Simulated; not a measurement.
**Single-point calculation of AcRhSi**

The run: single-point calculation of AcRhSi (P-6m2, 3 atoms in the cell). Method and program: DFT, PBEsol, plane waves, PAW, spin-polarised.

The structure was built on a prototype by a generator; it need not be a known phase.

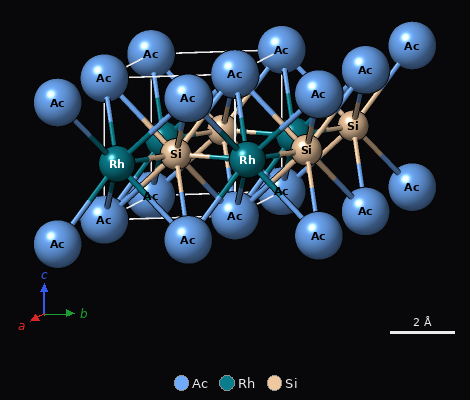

Fig. 1: The structure as given in the input (ball-and-stick view of the cell of the calculation, repeated 2 × 2 × 1, seen slightly off an axis). Near neighbours in the crystal (not all of them lie inside the picture): Ac has 6 Rh at 3.30 Å and 6 Si at 3.30 Å; Rh has 6 Ac at 3.30 Å and 3 Si at 2.40 Å; Si has 6 Ac at 3.30 Å and 3 Rh at 2.40 Å.

Input:
```yaml
crystal:
  lattice:
    - [4.158522202627, 0.0, 0.0]
    - [-2.079261101314, 3.601385869677, 0.0]
    - [0.0, 0.0, 4.538620512]
  atoms:
    - { symbol: Ac, position: [0.0, 0.0, 0.0], spin: 1.0 }
    - { symbol: Rh, position: [0.6666666666667, 0.3333333333333, 0.5], spin: 2.0 }
    - { symbol: Si, position: [0.3333333333333, 0.6666666666667, 0.5], spin: 2.0 }
basis:
  ecutwfc: 600
  ecutrho_ratio: 5
kpoints:
  mp_grid: { grid: [8, 8, 8] }
hamiltonian:
  xc: pbesol
scf:
  occupations: { method: gaussian, width: 0.05 }
output:
  forces: true
  stress: true
  write_density: true
  write_potential: true
  elf: true
  volumetric_format: npy
magnetization:
  spin_polarized: true
```

Launch command:
```bash
dft run input.yaml --threads 4 --pin off --max-ram 4096MiB --backend cpu --events-out ev --progress --plain --runs-dir out
```

The program's output:
```
Engine: dft, aarch64-unknown-linux-gnu
Pseudopotentials: kind: paw
Pseudopotential: Ac, paw, valence charge 21, recommended cutoff 590 eV (normal), Ac.paw
Pseudopotential: Rh, paw, valence charge 17, recommended cutoff 420 eV (normal), Rh.paw
Pseudopotential: Si, paw, valence charge 4, recommended cutoff 420 eV (normal), Si.paw
Functional definition: PBEsol
  exchange = pbesol_x
  correlation = pbesol_c
Crystal: 3 atoms, lattice volume = 67.972 Å³
Basis set: ecut = 600 eV, 2245 PW (Γ), exchange–correlation on 80×80×90 points (8 copies of the dense FFT grid, shifted against one another)
Bands: 29, of which v1, the nominal top of the filled ones, is band 21 counted from 1 (20 counted from 0)
Symmetry: 12 space group operations
Space group: P-6m2 (ITA 187), of the structure as read, at distance tolerance 4.1e-5 Å
Magnetic group: BNS 187.209 (UNI 1439), of the structure as read, at distance tolerance 4.1e-5 Å
k-points: 50 of 512 (time reversal used)
Non-local potential: Ac, projectors of the file, l = 0: 3, l = 1: 3, l = 2: 3, l = 3: 3
Non-local potential: Rh, projectors of the file, l = 0: 3, l = 1: 2, l = 2: 2, l = 3: 1
Non-local potential: Si, projectors of the file, l = 0: 2, l = 1: 2, l = 2: 2
PAW form: soft (Blöchl's): semilocal exchange-correlation on the pseudo side does not see the compensation charge
PAW frozen core: Ac, regenerated for the run's functional, and the local potential with it (the file was generated under x = pbe(κ = 0.804, μ = 0.2195149727645171), c = pbe(β = 0.06672455060314922))
PAW frozen core: Rh, regenerated for the run's functional, and the local potential with it (the file was generated under x = pbe(κ = 0.804, μ = 0.2195149727645171), c = pbe(β = 0.06672455060314922))
PAW frozen core: Si, regenerated for the run's functional, and the local potential with it (the file was generated under x = pbe(κ = 0.804, μ = 0.2195149727645171), c = pbe(β = 0.06672455060314922))
PAW one-centre angular grid: Ac, 590 points (default); XC on 64 Gauss nodes
PAW one-centre angular grid: Rh, 590 points (default); XC on 64 Gauss nodes
PAW one-centre angular grid: Si, 110 points (default); XC on 64 Gauss nodes
Initial density: superposition of atomic densities (chi_scale 0.1, normalization cell, long waves kept (reshape's long-wave potential 0.00 eV rms))
Starting moments: Σ|m| = 5 μB on 3 of 3 sites
Initial wavefunctions: pseudopotential atomic-orbital guess
Functional: x = pbesol(κ = 0.804, μ = 0.12345679012345678), c = pbesol(β = 0.046)
SCF iter   1: F=—  HF=-22823.007986 eV  |F-HF|=—  |Δ(HF+E_count)|=         —  Δρ=1.34e-1 (↑1.34e-1 ↓6.59e-2)  dr2=4.14e1  dr2_m=1.36e0  M=1.460 μB ∫|m|=1.460 μB  β_m=0.30  ethr=3.10e-3  ⟨swp⟩=10.8  Hψ=17544  notcnv=0
Mixer restart at iter 1: flushing history
preconditioner: auto → Kerker (q_TF=auto, 2.518 Å⁻¹)  [metal: Δε(μ)=0.012 eV  Ē_g=9.275 eV  σ=0.050 eV  W_gap=0.14  n_scr=20 (ndim 8)  ℏωp=21.1 eV  f_vac=0.000  D(μ)=3.50/eV (n_scr^D=28)]
spin=Collinear: Kerker preconditioning applied to the charge; magnetization (m = ρ↑ − ρ↓) channel mixes plain (no charge-response kernel on spin).
SCF iter   2: F=—  HF=-22821.297139 eV  |F-HF|=—  |Δ(HF+E_count)|=    1.71e0  Δρ=6.83e-2 (↑6.83e-2 ↓2.61e-2)  dr2=7.01e0  dr2_m=8.38e-1  M=1.061 μB ∫|m|=1.062 μB  β_m=0.40  ethr=3.10e-3  ⟨swp⟩=3.6  Hψ=7147  notcnv=0  defer=280
SCF iter   3: F=—  HF=-22820.454476 eV  |F-HF|=—  |Δ(HF+E_count)|=   8.43e-1  Δρ=2.45e-2 (↑2.09e-2 ↓2.45e-2)  dr2=2.76e-1  dr2_m=2.52e-1  M=0.607 μB ∫|m|=0.608 μB  β_m=0.70  ethr=3.10e-3  ⟨swp⟩=3.4  Hψ=6908  notcnv=0  defer=266
SCF iter   4: F=—  HF=-22821.025714 eV  |F-HF|=—  |Δ(HF+E_count)|=   5.71e-1  Δρ=5.27e-3 (↑4.93e-3 ↓5.27e-3)  dr2=1.26e-1  dr2_m=1.47e-3  M=0.120 μB ∫|m|=0.121 μB  β_m=0.70  ethr=6.57e-4  ⟨swp⟩=3.5  Hψ=6800  notcnv=0  defer=274
SCF iter   5: F=—  HF=-22821.058988 eV  |F-HF|=—  |Δ(HF+E_count)|=   3.33e-2  Δρ=3.87e-3 (↑2.45e-3 ↓3.87e-3)  dr2=5.03e-2  dr2_m=1.46e-3  M=0.102 μB ∫|m|=0.102 μB  β_m=0.85  ethr=3.00e-4  ⟨swp⟩=2.5  Hψ=3779  notcnv=0  defer=274
SCF iter   6: F=—  HF=-22821.068778 eV  |F-HF|=—  |Δ(HF+E_count)|=   9.79e-3  Δρ=1.47e-3 (↑1.47e-3 ↓1.07e-3)  dr2=4.56e-3  dr2_m=6.04e-5  M=0.014 μB ∫|m|=0.016 μB  β_m=0.92  ethr=1.20e-4  ⟨swp⟩=3.0  Hψ=4583  notcnv=0  defer=274
SCF iter   7: F=—  HF=-22821.071320 eV  |F-HF|=—  |Δ(HF+E_count)|=   2.54e-3  Δρ=2.84e-4 (↑2.84e-4 ↓2.34e-4)  dr2=2.02e-4  dr2_m=5.93e-6  M=0.005 μB ∫|m|=0.006 μB  β_m=0.96  ethr=1.08e-5  ⟨swp⟩=2.3  Hψ=4469  notcnv=0  defer=256
SCF iter   8: F=—  HF=-22821.071422 eV  |F-HF|=—  |Δ(HF+E_count)|=   1.03e-4  Δρ=5.65e-5 (↑5.65e-5 ↓4.51e-5)  dr2=3.61e-6  dr2_m=9.03e-7  M=0.002 μB ∫|m|=0.002 μB  β_m=0.98  ethr=4.82e-7  ⟨swp⟩=2.0  Hψ=3678  notcnv=0  defer=256
SCF iter   9: F=—  HF=-22821.071425 eV  |F-HF|=—  |Δ(HF+E_count)|=   3.03e-6  Δρ=1.51e-5 (↑1.51e-5 ↓1.41e-5)  dr2=6.19e-7  dr2_m=5.87e-8  M=0.000 μB ∫|m|=0.001 μB  β_m=0.99  ethr=8.58e-9  ⟨swp⟩=2.0  Hψ=4008  notcnv=0  defer=256
SCF iter  10: F=—  HF=-22821.071425 eV  |F-HF|=—  |Δ(HF+E_count)|=   1.07e-8  Δρ=4.12e-6 (↑3.07e-6 ↓4.12e-6)  dr2=5.57e-8  dr2_m=1.03e-9  M=0.000 μB ∫|m|=0.000 μB  β_m=1.00  ethr=1.47e-9  ⟨swp⟩=2.0  Hψ=3985  notcnv=0  defer=256
SCF iter  11: F=—  HF=-22821.071425 eV  |F-HF|=—  |Δ(HF+E_count)|=   3.44e-9  Δρ=1.40e-6 (↑1.25e-6 ↓1.40e-6)  dr2=7.95e-9  dr2_m=3.02e-11  M=-0.000 μB ∫|m|=0.000 μB  β_m=1.00  ethr=1.33e-10  ⟨swp⟩=2.0  Hψ=3851  notcnv=0  defer=256
SCF iter  12: F=-22821.071425 eV  HF=-22821.071425 eV  |F-HF|=3.21e-9  |Δ(HF+E_count)|=  1.78e-10  Δρ=9.33e-7 (↑9.33e-7 ↓8.50e-7)  dr2=3.63e-9  dr2_m=2.08e-12  M=-0.000 μB ∫|m|=0.000 μB  ethr=1.89e-11  ⟨swp⟩=14.8  Hψ=22502  notcnv=0
SCF 1 converged in 12 iterations: F = -22821.071425 eV  dr2 = 3.63e-9
  greatest PAW one-centre occupation: 1.000 electrons in one spin orbital (limit 2), on the Rh atom at site 1 (counted from 0), in its partial waves of l = 0
```

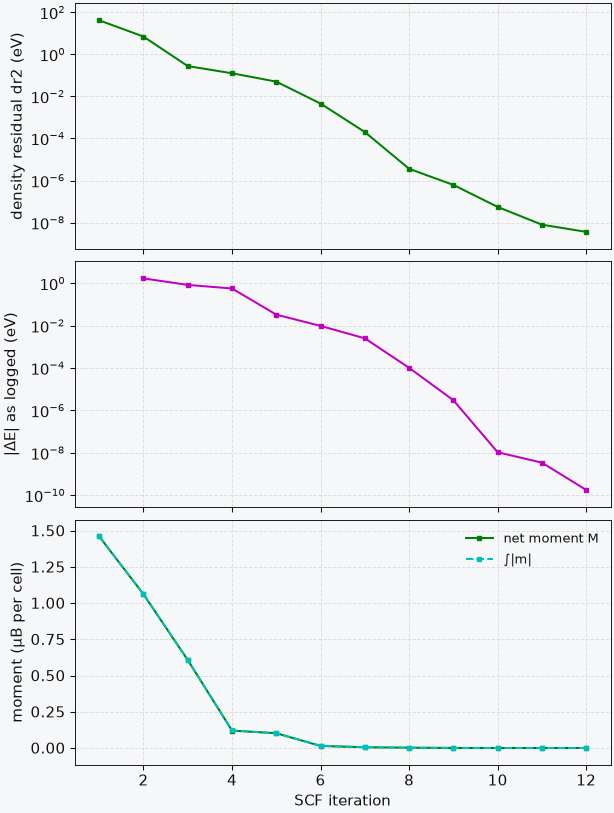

Fig. 2: Convergence of the self-consistent field: density residual dr2, size of the energy change and magnetic moment against the SCF iteration. The residual falls at every step. The net moment goes from 1.5 to 0.0 μB per cell, and ∫|m| falls to zero.

```
WARN: the starting moments were not kept: the SCF closed with an absolute magnetisation of 3.6e-6 μB, where they sum to 5 μB in size (3 sites). That is at most 0.1 of that sum. Measured as dr2_m measures the in/out step, that magnetisation stands 1.8e-12 eV from none, at or under the dr2_threshold of 1.0e-7 eV: it is no larger than a step whose dr2_m would equal this threshold. The system may hold no moment; this SCF shows only that its start led to no more than that. To try another start: raise the starting moments (crystal.atoms[].spin, magnetization.per_species, magnetization.initial_magnetization, or on a non-collinear deck that types none of these the spinor_matrix: blocks that start its atoms; where the total moment is fixed, keep their sum and leave initial_magnetization as it is; typed ones take the place of any that the run laid by itself, positive ones on a crystal's lanthanoids without a Hubbard term where scf.initial_density.shell_occupations: [] is typed) or, if the notice of its spin-set hold's release reads "site moments contracting" or "site moments show no strong build", lengthen the hold (scf.mixing.spin_hold: { on: { confirm: 4 } }). Each may lead to a state that holds a moment. A second SCF, from the converged charge density, with the starting moments and any scf.initial_density.shell_occupations laid on it anew, would have followed, and was not run: the deck does not ask for one (magnetization.retry_lost_moments is false, the default). To let it run, set magnetization.retry_lost_moments: true and run the deck again, where that key's refused combinations let it; where memory then withholds it, that run's warning says so.
SCF converged after 12 iterations
Magnetization: -0.0000 μB (21.0000 up, 21.0000 down)
Absolute magnetization: 0.0000 μB (∫|ρ↑−ρ↓|, with the PAW one-centre terms)
Spin contamination: 0.0000 ħ² per cell (⟨S²⟩ above its minimum at these occupations)
Per-site moments (μB) at R_I (Å): [(-1.581098364062975e-8, 1.362761952490955), (-1.3429988264984663e-6, 0.9903811141611201), (-2.998758713595895e-7, 0.9903811141611201)]
Free energy (F): -22821.071425 eV
Harris-Foulkes:  -22821.071425 eV  (|F-HF|=3.21e-9)
Internal energy: -22821.067347 eV  (E = F + TS)
E sigma→0 (E₀):  -22821.069386 eV
Entropy (-TS):   -0.004079 eV (-1.360 meV/atom)
Fermi energy:    14.629529 eV
--- Per-component energies (eV) ---
  E_band       = -759.719986
  E_kinetic    = 1015.294448
  E_local      = -5478.312468  (includes V_loc(G=0)·N_el)
  E_nonlocal   = 1018.403252
  E_hartree    = 1974.526369
  E_xc         = -890.804896
  E_vxc        = -550.864105  (∫ρ·V_xc dr)
  E_paw        = -15502.825326  (= ΣΔE_a)
  E_vpaw       = -713.291700  (= ΣTr[D̂ρ^β])
  E_aug_tail   = 0.000718  (compensation charges beyond the density's cutoff)
  E_ewald      = -4957.895013
  E_core_change = 0.545569  (= ΣΔE_core)
  E_smearing   = -0.004079  (= −TS)
  E_closure    = -0.000000  (closes the sum)
  Σ components = -22821.071425   (vs F -22821.071425, Δ=0.00e0)
--- Forces (eV/Å), atoms counted from 1 ---
  atom   1  Ac     0.00000000    -0.00000000     0.00000000
  atom   2  Rh    -0.00000000    -0.00000000     0.00000000
  atom   3  Si    -0.00000000     0.00000000     0.00000000
  max |Σ_I F_I| component: 1.80e-16 eV/Å
--- Stress (GPa, compression-positive) ---
        0.035445       0.000000       0.000000
        0.000000       0.035445       0.000000
        0.000000       0.000000       0.005339
  P = ⅓ Tr σ = 0.0254 GPa (0.254 kbar)
--- Band table (eV; the first three rows and the last of 100) ---
  k-point 0 ↑: bands = ["-63.3599", "-59.1243", "-59.1243", "-59.0819", "-59.0819", "-59.0780", "-31.3795", "-31.3795", "-31.1881", "-20.0438", "0.1508", "0.4311", "0.4311", "5.6124", "10.7977", "10.7977", "11.2764", "12.4471", "12.4471", "14.4678", "15.3155", "15.7361", "15.7361", "17.7807", "18.5706", "18.5706", "19.6593", "19.7418", "19.7418"]
  k-point 1 ↑: bands = ["-63.3599", "-59.1243", "-59.1243", "-59.0819", "-59.0819", "-59.0780", "-31.3795", "-31.3795", "-31.1882", "-20.0424", "0.0639", "0.4353", "0.4353", "5.8171", "10.7605", "10.7605", "11.2802", "12.4335", "12.4335", "14.0293", "15.6102", "15.8140", "15.8140", "17.7583", "18.4995", "18.4995", "19.6844", "19.6844", "20.0193"]
  k-point 2 ↑: bands = ["-63.3599", "-59.1243", "-59.1243", "-59.0819", "-59.0819", "-59.0780", "-31.3795", "-31.3795", "-31.1885", "-20.0391", "-0.1297", "0.4454", "0.4454", "6.3335", "10.6795", "10.6795", "11.1908", "12.3787", "12.3787", "13.3778", "16.0920", "16.0920", "16.2556", "17.5369", "18.3886", "18.3886", "19.0752", "19.0752", "20.5583"]
  k-point 49 ↓: bands = ["-63.3598", "-59.1243", "-59.1242", "-59.0820", "-59.0820", "-59.0779", "-31.3830", "-31.3817", "-31.1882", "-19.9933", "-0.2177", "0.0046", "0.0049", "7.0218", "10.6581", "11.6587", "12.1183", "12.2302", "12.7844", "13.0977", "13.8657", "14.4494", "15.5650", "18.8365", "19.3679", "19.7673", "20.0421", "20.1006", "20.3696"]
```

File rho_z.tsv:
```
# z_ang	rho[e/angstrom^3]	rho_spin[e/angstrom^3]
# format = dft-planar-average/11
# lattice	4.158522203	0.000000000	0.000000000
# lattice	-2.079261101	3.601385870	0.000000000
# lattice	0.000000000	0.000000000	4.538620512
# sites	3
# site	89	0.000000000	0.000000000	0.000000000
# site	45	2.079261101	1.200461957	2.269310256
# site	14	-0.000000000	2.400923913	2.269310256
0.000000	1.229462e0	5.087948e-9
0.100858	1.126266e0	8.396441e-10
0.201716	1.000316e0	-7.027123e-9
0.302575	9.387716e-1	-8.954050e-9
0.403433	7.811852e-1	-3.482634e-9
0.504291	5.736981e-1	1.953918e-9
0.605149	4.385447e-1	4.391508e-9
0.706008	3.567594e-1	6.038438e-9
0.806866	2.960778e-1	7.072741e-9
0.907724	2.537770e-1	6.171917e-9
1.008582	2.283339e-1	2.542563e-9
1.109441	2.185603e-1	-3.732666e-9
1.210299	2.238777e-1	-1.200382e-8
1.311157	2.445645e-1	-2.137042e-8
1.412015	2.835171e-1	-3.167370e-8
1.512874	3.491017e-1	-4.418098e-8
1.613732	4.464576e-1	-5.874603e-8
1.714590	5.736915e-1	-7.361727e-8
1.815448	7.231079e-1	-8.795668e-8
1.916306	8.799258e-1	-1.021048e-7
2.017165	1.024074e0	-1.159762e-7
2.118023	1.134072e0	-1.273888e-7
2.218881	1.193293e0	-1.337144e-7
2.319739	1.193293e0	-1.337144e-7
2.420598	1.134072e0	-1.273888e-7
2.521456	1.024074e0	-1.159762e-7
2.622314	8.799258e-1	-1.021048e-7
2.723172	7.231079e-1	-8.795668e-8
2.824031	5.736915e-1	-7.361727e-8
2.924889	4.464576e-1	-5.874603e-8
3.025747	3.491017e-1	-4.418098e-8
3.126605	2.835171e-1	-3.167370e-8
3.227463	2.445645e-1	-2.137042e-8
3.328322	2.238777e-1	-1.200382e-8
3.429180	2.185603e-1	-3.732666e-9
3.530038	2.283339e-1	2.542563e-9
3.630896	2.537770e-1	6.171917e-9
3.731755	2.960778e-1	7.072741e-9
3.832613	3.567594e-1	6.038438e-9
3.933471	4.385447e-1	4.391508e-9
4.034329	5.736981e-1	1.953918e-9
4.135188	7.811852e-1	-3.482634e-9
4.236046	9.387716e-1	-8.954050e-9
4.336904	1.000316e0	-7.027123e-9
4.437762	1.126266e0	8.396441e-10
```

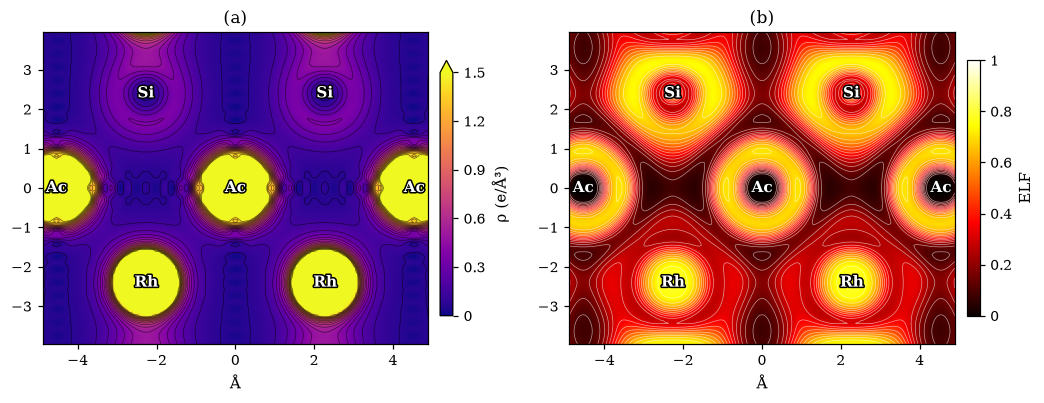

Fig. 3: (a) valence charge density (pseudo); (b) electron localisation function on the (110) plane of the conventional cell. Ac–Rh (3.30 Å): ρ at the midpoint is about 0.17 e/Å³; the ELF is about 0.15 at the midpoint; no localised pair between them. Ac–Si (3.30 Å): ρ is about 0.16 e/Å³ halfway; the ELF peaks at about 0.70 in the valence shell of Si, 0.9 Å from its nucleus, and drops to about 0.15 between the two atoms; no shared pair; the contact is polar. The density dies away to nearly zero in the voids. The strong features right at Ac and Rh lie inside the PAW spheres (semicore, d or f shells) and say nothing about bonding. In a PAW calculation such maps are meaningful between the atoms, not at the nuclei.

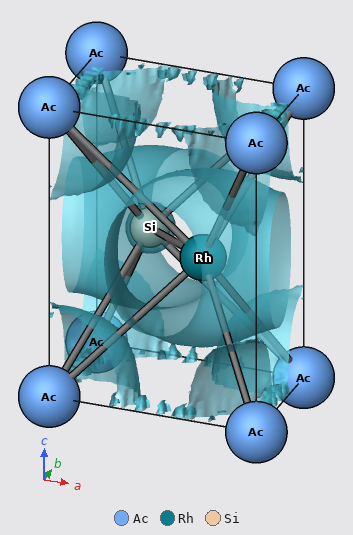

Fig. 4: Isosurface of the valence pseudo-density at 0.2 e/Å³ (cyan), seen slightly off an axis. Sticks mark near contacts. The outline is the cell set on symmetry axes. At this value the density is joined into sheets; it holds about 90 % of the electrons treated as valence (semicore included). It is pinched off along the Ac–Rh (3.30 Å) and Ac–Si (3.30 Å) contacts. On the grid the lowest density along these lines, outside the cores, is 0.48 e/Å³ (Si–Rh, 2.40 Å), 0.17 e/Å³ (Ac–Rh, 3.30 Å) and 0.16 e/Å³ (Ac–Si, 3.30 Å).

Key numbers:

| quantity | value |
| --- | --- |
| outcome | converged |
| space group (tolerance 0.01 Å) | P-6m2 (187) |
| electrons treated | 42 |
| free energy | −22821.0714 eV |
| Fermi energy | 14.630 eV |
| net moment of the cell | 0.00 μB |
| integrated absolute moment | 0.00 μB |
| pressure | 0.03 GPa |
| largest force (length of the vector) | under 0.001 eV/Å |
| hardware | 4 threads of Arm Neoverse V1, 24 GiB of memory available, shared host |
| wall time | 16 s (CPU time 63 s) |
| peak memory | 0.68 GiB |

Notes:

Settings chosen away from the usual ones: magnetization = {"spin_polarized": true}. Warnings of the run: some starting moments were not kept. Spin–orbit coupling is left out, which matters for Ac.
